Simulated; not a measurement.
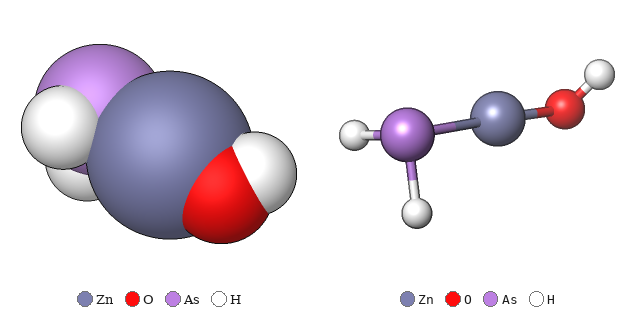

Both panels show the same species.

The computed structure is the end point of a PBE0-D4/def2-TZVP optimisation.

Description:

It has 6 atoms: 1 arsenic, 3 hydrogen, 1 oxygen and 1 zinc (AsH₃OZn). Coordination: 1 Zn linear; 1 O bent; 1 As trigonal pyramidal.

The parts below concern this one geometry. Atoms keep their numbers from picture to picture.

Shape

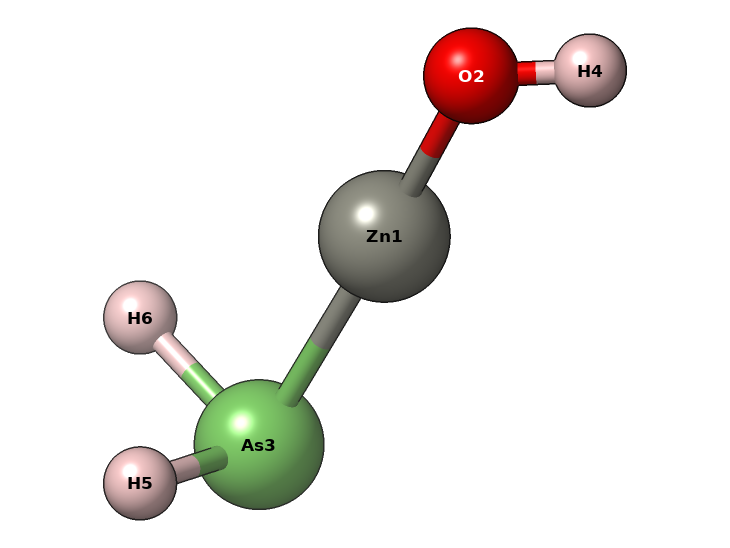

Atoms carry their numbers in the input.

Give the bond lengths.

```csv
bond,length (Å)
Zn1–O2,1.784
Zn1–As3,2.355
O2–H4,0.958
As3–H5,1.525
As3–H6,1.525
```

Dipole moment

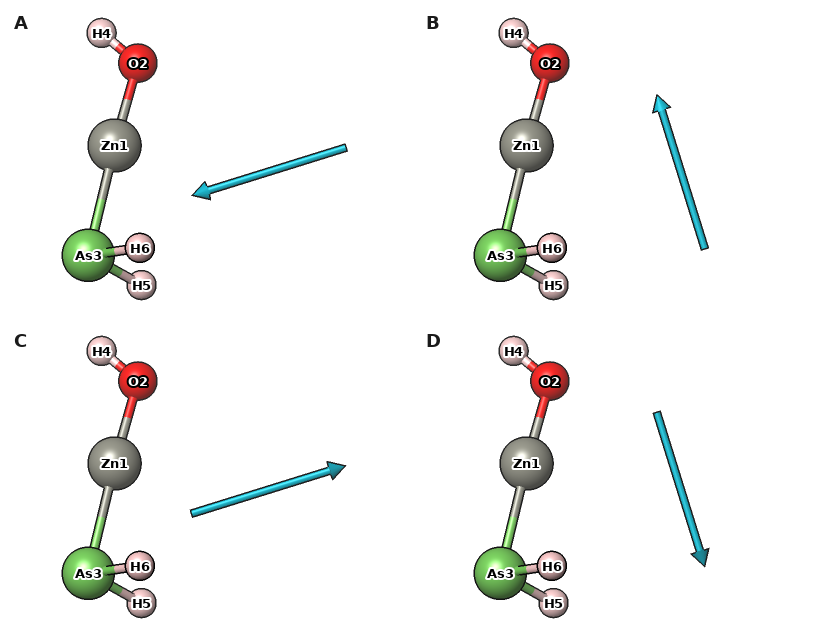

The same molecule four times, each with an arrow. Method: RKS PBE0-D4/def2-TZVP.

Which arrow points along the dipole moment, from the negative to the positive end?

Answer. A. The dipole moment is 1.27 D; it points from the side of O2 to the side of As3 (the outermost atoms at the two ends).

Vibrations

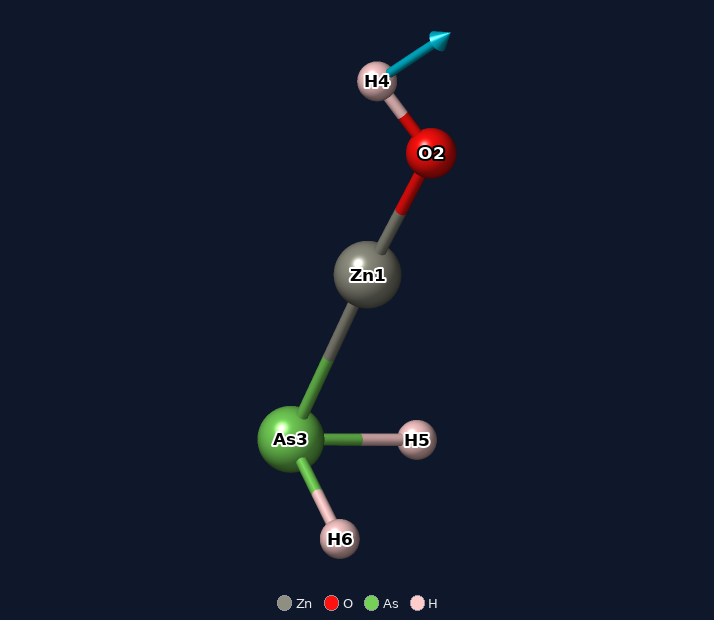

The arrows show one normal mode. Harmonic vibrations computed with RKS PBE0-D4/def2-TZVP at a stationary point of the same level.

What kind of motion is it?

Answer. Mostly H–O–Zn bending.

Estimate its harmonic wavenumber.

Answer. 716 cm⁻¹; it is mode 8 of 12 counted from the lowest.

Charges

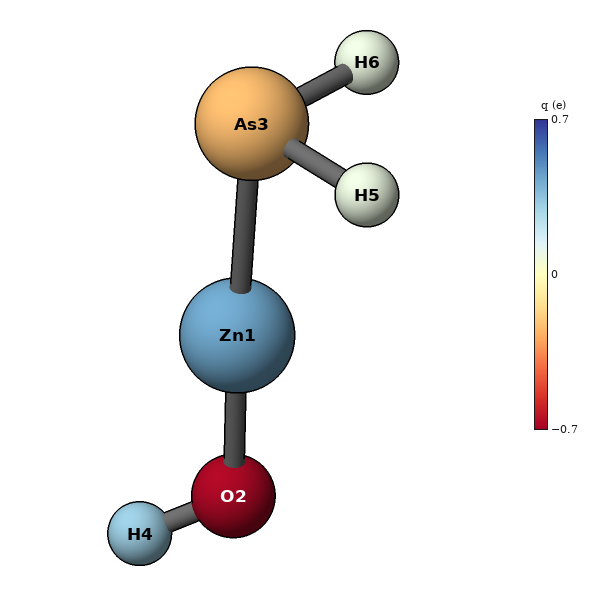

Atoms are coloured by their Mulliken charges. Method: RKS PBE0-D4/def2-TZVP.

List the Mulliken charges.

```csv
atom,value (e)
Zn1,0.42
O2,−0.67
As3,−0.23
H4,0.31
H5,0.08
H6,0.08
```

Mulliken values depend strongly on the basis set and can even reverse the polarity of a bond.

Wall-clock times with 6 atoms in the input: PBE0-D4/def2-TZVP relaxation, 13 s; PBE0-D4/def2-TZVP vibrational analysis, 39 s. They ran on 8 threads of Arm Neoverse V2. Launch command: `dft run in.yaml --threads 8 --pin off --events-out ev --progress --plain --max-ram 19148MiB`. The times give a sense of scale, and aren't a controlled comparison. The hosts were shared, so the times are rough. The program was a development build.
